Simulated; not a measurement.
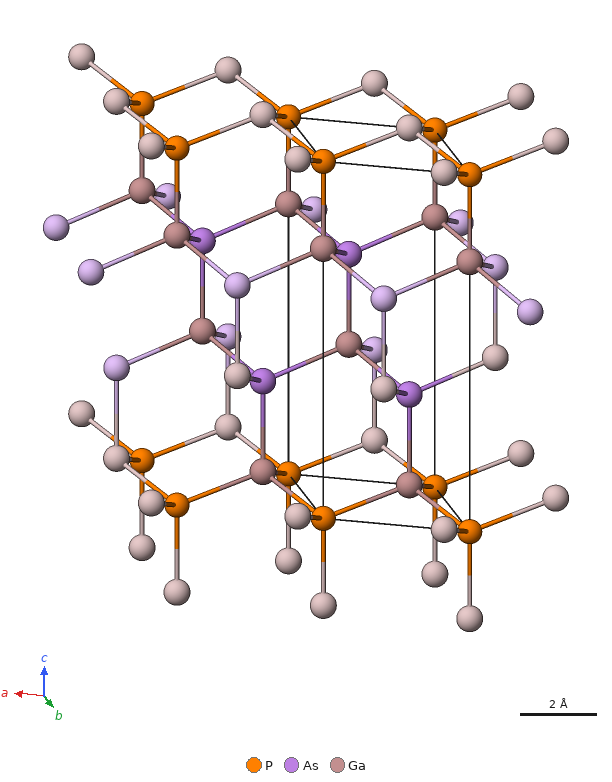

*The structure (ball-and-stick view of the cell of the calculation, repeated 2 × 1 × 1, seen at an oblique angle; neighbours outside the cell are drawn fainter). An atom can appear more than once, as a periodic image.*

Near neighbours in the periodic cell (some may lie outside the picture): P has 4 Ga at 2.41 to 2.45 Å; As has 4 Ga at 2.48 to 2.50 Å; Ga has 1 As at 2.50 Å and 3 P at 2.45 Å; Ga has 4 As at 2.48 to 2.49 Å; Ga has 3 As at 2.48 Å and 1 P at 2.41 Å.

## Ga$_{3}$As$_{2}$P: single-point calculation

System: Ga$_{3}$As$_{2}$P (P3m1, 6 atoms in the cell).
Method: DFT, r2SCAN, plane waves, PAW, no spin polarisation.

The structure was built on a prototype by a generator; it need not be a known phase. The geometry comes from this level: r2SCAN. It belongs to a series of runs on one base structure; here: volume +6%.

Input
```yaml
crystal:
  lattice:
    - [4.0348888716, 0.0, 0.0]
    - [-2.0174444358, 3.4943162642, 0.0]
    - [0.0, 0.0, 9.8716656377]
  atoms:
    - { symbol: P, position: [0.0, 0.0, 0.0001135365] }
    - { symbol: As, position: [0.3333333333, 0.6666666667, 0.3303854679] }
    - { symbol: As, position: [0.6666666667, 0.3333333333, 0.6694581243] }
    - { symbol: Ga, position: [0.3333333333, 0.6666666667, 0.0770846625] }
    - { symbol: Ga, position: [0.6666666667, 0.3333333333, 0.4167669731] }
    - { symbol: Ga, position: [0.0, 0.0, 0.7561912357] }
kpoints:
  mp_grid: { grid: [6, 6, 2] }
hamiltonian:
  xc: r2scan
scf:
  occupations: { method: fixed }
  n_extra_bands: 5
output:
  forces: true
  stress: true
  eigenvalues: true
```

Run on 2 threads of Arm Neoverse V2, 24 GiB of memory available, shared host.

Launch command:
```bash
dft run input.yaml --threads 2 --pin off --max-ram 3686MiB --backend cpu --events-out ev --progress --plain --runs-dir out
```

What the program printed
```
scf.n_extra_bands = 5 over 37 filled bands (N_el = 74.0): the run solves 42 bands
Engine: dft, aarch64-unknown-linux-gnu
Pseudopotentials: kind: paw
Pseudopotential: P, paw, valence charge 5, recommended cutoff 500 eV (meta_gga), P.paw
Pseudopotential: As, paw, valence charge 15, recommended cutoff 500 eV (meta_gga), As.paw
Pseudopotential: Ga, paw, valence charge 13, recommended cutoff 500 eV (meta_gga), Ga.paw
Functional definition: r2SCAN
  parameter k0 = 0.174
  parameter k1 = 0.065
  parameter a1 = 4.9479
  exchange = r2scan_x(k0 = k0, k1 = k1, a1 = a1)
  correlation = r2scan_c
Crystal: 6 atoms, lattice volume = 139.182 Å³
Basis set: ecut = 500 eV, 3593 PW (Γ), exchange–correlation on 120×120×288 points (64 copies of the dense FFT grid, shifted against one another)
Bands: 42, of which v1, the nominal top of the filled ones, is band 37 counted from 1 (36 counted from 0)
Symmetry: 6 space group operations
Space group: P3m1 (ITA 156), of the structure as read, at distance tolerance 5.2e-5 Å
k-points: 14 of 72 (time reversal used)
Non-local potential: P, projectors of the file, l = 0: 2, l = 1: 2, l = 2: 2
Non-local potential: As, projectors of the file, l = 0: 2, l = 1: 2, l = 2: 3, l = 3: 1
Non-local potential: Ga, projectors of the file, l = 0: 2, l = 1: 2, l = 2: 3, l = 3: 1
PAW form: soft (Blöchl's): semilocal exchange-correlation on the pseudo side does not see the compensation charge
PAW frozen core: P, regenerated for the run's functional (the file was generated under x = pbe(κ = 0.804, μ = 0.2195149727645171), c = pbe(β = 0.06672455060314922))
PAW frozen core: As, regenerated for the run's functional (the file was generated under x = pbe(κ = 0.804, μ = 0.2195149727645171), c = pbe(β = 0.06672455060314922))
PAW frozen core: Ga, regenerated for the run's functional (the file was generated under x = pbe(κ = 0.804, μ = 0.2195149727645171), c = pbe(β = 0.06672455060314922))
PAW one-centre angular grid: P, 302 points (default); XC on 160 Gauss nodes
PAW one-centre angular grid: As, 590 points (default); XC on 160 Gauss nodes
PAW one-centre angular grid: Ga, 590 points (default); XC on 160 Gauss nodes
Initial density: superposition of atomic densities (neutral atoms: chi_scale 0, normalization atom), corrected by the library's trained network
Initial wavefunctions: pseudopotential atomic-orbital guess
Functional: x = r2scan, c = r2scan; τ floored in thin density (d = 2e-4 eV/Å³)
SCF iter   1: F=—  HF=-21861.800812 eV  |F-HF|=—  |Δ(HF+E_count)|=         —  Δρ=8.27e-3  dr2=4.92e-2  dr2_τ=1.25e-2  ethr=1.77e-3  ⟨swp⟩=5.0  Hψ=1940  notcnv=0  defer=36
preconditioner: auto → Resta (q_TF=auto, 2.456 Å⁻¹)  ε∞=3.7  [insulator: Δε(μ)=0.822 eV  Ē_g=14.143 eV  n_scr=36 (ndim 8)  ℏωp=23.1 eV  f_vac=0.075  ε∞_Penn≈3.7]
SCF iter   2: F=—  HF=-21861.817366 eV  |F-HF|=—  |Δ(HF+E_count)|=   1.66e-2  Δρ=2.13e-3  dr2=4.56e-3  dr2_τ=1.93e-4  ethr=6.65e-5  ⟨swp⟩=3.0  Hψ=1275  notcnv=0  defer=42
SCF iter   3: F=—  HF=-21861.816555 eV  |F-HF|=—  |Δ(HF+E_count)|=   8.11e-4  Δρ=1.85e-3  dr2=2.34e-3  dr2_τ=2.17e-5  ethr=6.17e-6  ⟨swp⟩=2.1  Hψ=981  notcnv=0  defer=42
SCF iter   4: F=—  HF=-21861.816852 eV  |F-HF|=—  |Δ(HF+E_count)|=   2.97e-4  Δρ=3.79e-4  dr2=2.38e-4  dr2_τ=2.62e-6  ethr=3.17e-6  ⟨swp⟩=2.9  Hψ=1064  notcnv=0  defer=42
SCF iter   5: F=—  HF=-21861.816831 eV  |F-HF|=—  |Δ(HF+E_count)|=   2.15e-5  Δρ=1.05e-4  dr2=1.99e-5  dr2_τ=4.00e-7  ethr=3.22e-7  ⟨swp⟩=2.0  Hψ=1092  notcnv=0  defer=41
SCF iter   6: F=—  HF=-21861.816839 eV  |F-HF|=—  |Δ(HF+E_count)|=   8.46e-6  Δρ=3.92e-5  dr2=3.83e-6  dr2_τ=7.60e-8  ethr=2.69e-8  ⟨swp⟩=3.0  Hψ=1228  notcnv=0  defer=37
SCF iter   7: F=—  HF=-21861.816841 eV  |F-HF|=—  |Δ(HF+E_count)|=   1.57e-6  Δρ=9.40e-6  dr2=1.61e-7  dr2_τ=3.12e-9  ethr=5.18e-9  ⟨swp⟩=3.0  Hψ=1093  notcnv=0  defer=37
SCF iter   8: F=-21861.816841 eV  HF=-21861.816841 eV  |F-HF|=7.17e-8  |Δ(HF+E_count)|=   4.56e-8  Δρ=5.67e-6  dr2=3.47e-8  dr2_τ=7.93e-10  ethr=1.35e-10  ⟨swp⟩=12.6  Hψ=2978  notcnv=0
SCF 1 converged in 8 iterations: F = -21861.816841 eV  dr2 = 3.47e-8
  greatest PAW one-centre occupation: 0.999 electrons in one spin orbital (limit 2), on the As atom at site 1 (counted from 0), in its partial waves of l = 2
SCF converged after 8 iterations
Free energy (F): -21861.816841 eV
Harris-Foulkes:  -21861.816841 eV  (|F-HF|=7.17e-8)
Internal energy: -21861.816841 eV  (E = F + TS)
E sigma→0 (E₀):  -21861.816841 eV
Fermi energy:    6.885471 eV
--- Per-component energies (eV) ---
  E_band       = -782.937304
  E_kinetic    = 617.242815
  E_local      = -10779.321275  (includes V_loc(G=0)·N_el)
  E_nonlocal   = -25.089667
  E_hartree    = 5319.282562
  E_xc         = -391.244137
  E_vxc        = -408.548618  (∫ρ·V_xc dr)
  E_paw        = -10285.069369  (= ΣΔE_a)
  E_vpaw       = -846.704502  (= ΣTr[D̂ρ^β])
  E_aug_tail   = -0.000137  (compensation charges beyond the density's cutoff)
  E_vtau       = 20.920521  (kinetic-family band-sum trace: ∫τ·v_τ [+ j·A + Jᵃ·Aᵃ] dr)
  E_ewald      = -6312.652766
  E_core_change = -4.964867  (= ΣΔE_core)
  E_smearing   = -0.000000  (= −TS)
  E_closure    = 0.000000  (closes the sum)
  Σ components = -21861.816841   (vs F -21861.816841, Δ=0.00e0)
--- Forces (eV/Å), atoms counted from 1 ---
  atom   1  P     -0.00000000     0.00000000    -0.05375909
  atom   2  As    -0.00000000     0.00000000     0.01779728
  atom   3  As    -0.00000000     0.00000000     0.02591236
  atom   4  Ga     0.00000000    -0.00000000     0.02645617
  atom   5  Ga     0.00000000    -0.00000000    -0.02190007
  atom   6  Ga     0.00000000    -0.00000000     0.00549482
  max |Σ_I F_I| component: 1.47e-6 eV/Å
--- Stress (GPa, compression-positive) ---
       -3.951870      -0.000000      -0.000000
       -0.000000      -3.951870      -0.000000
       -0.000000      -0.000000      -3.970592
  P = ⅓ Tr σ = -3.9581 GPa (-39.581 kbar)
--- Band table (eV; the first three rows and the last of 14) ---
  k-point 0: bands = ["-28.7809", "-28.7777", "-28.7777", "-28.7681", "-28.7676", "-28.7676", "-28.7639", "-28.7639", "-28.7538", "-28.7538", "-8.3977", "-8.3447", "-8.3447", "-8.2799", "-8.2799", "-8.2614", "-8.2188", "-8.2046", "-8.2046", "-8.1832", "-8.1832", "-8.1361", "-8.1361", "-8.1117", "-8.1117", "-5.8854", "-4.8439", "-4.5989", "1.5221", "1.6581", "5.6761", "5.6761", "6.1278", "6.1278", "6.8059", "6.8855", "6.8855", "7.7361", "8.2678", "8.5764", "10.8466", "10.8466"]
  k-point 1: bands = ["-28.7809", "-28.7777", "-28.7777", "-28.7681", "-28.7676", "-28.7676", "-28.7639", "-28.7639", "-28.7538", "-28.7538", "-8.3982", "-8.3447", "-8.3447", "-8.2798", "-8.2798", "-8.2568", "-8.2234", "-8.2051", "-8.2051", "-8.1829", "-8.1829", "-8.1361", "-8.1361", "-8.1116", "-8.1116", "-5.6250", "-5.5000", "-4.0965", "0.3305", "4.1527", "4.3620", "5.6101", "5.6101", "6.3896", "6.3896", "6.6481", "6.6481", "8.1321", "8.7347", "8.9320", "11.2112", "11.2112"]
  k-point 2: bands = ["-28.7808", "-28.7778", "-28.7775", "-28.7680", "-28.7676", "-28.7674", "-28.7640", "-28.7638", "-28.7538", "-28.7536", "-8.3996", "-8.3536", "-8.3384", "-8.2832", "-8.2784", "-8.2656", "-8.2270", "-8.2023", "-8.1985", "-8.1822", "-8.1762", "-8.1397", "-8.1354", "-8.1147", "-8.1111", "-5.6000", "-4.6001", "-4.3588", "1.4813", "1.6063", "4.1562", "4.5531", "4.8385", "5.1557", "5.9036", "6.3830", "6.4315", "9.0228", "9.4550", "9.8396", "10.8840", "11.2846"]
  k-point 13: bands = ["-28.7801", "-28.7777", "-28.7774", "-28.7673", "-28.7673", "-28.7672", "-28.7640", "-28.7637", "-28.7534", "-28.7534", "-8.4114", "-8.3745", "-8.3260", "-8.2862", "-8.2831", "-8.2788", "-8.2557", "-8.1869", "-8.1752", "-8.1732", "-8.1634", "-8.1399", "-8.1389", "-8.1153", "-8.1152", "-3.6719", "-3.6544", "-3.3829", "0.3500", "0.4949", "0.5269", "3.1587", "3.4119", "3.4221", "4.3758", "4.5260", "4.5492", "10.6326", "10.6878", "10.8021", "11.4986", "11.6218"]
```

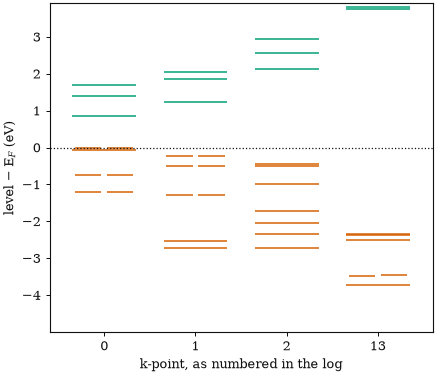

*Kohn–Sham levels near the Fermi level (dotted) at the few k-points that the log prints; levels within 0.02 eV of each other stand side by side.*

Among these points the highest filled and lowest empty levels are 0.85 eV apart, which is the gap on the mesh.

Results in brief

```tsv
quantity	value
outcome	converged
space group (tolerance 0.01 Å)	P3m1 (156)
electrons treated	74
free energy	−21861.8168 eV
Fermi energy	6.885 eV
gap on the k-point mesh	0.85 eV
pressure	−3.96 GPa
largest force (length of the vector)	0.054 eV/Å
wall time	10 s (CPU time 20 s)
peak memory	0.62 GiB
```
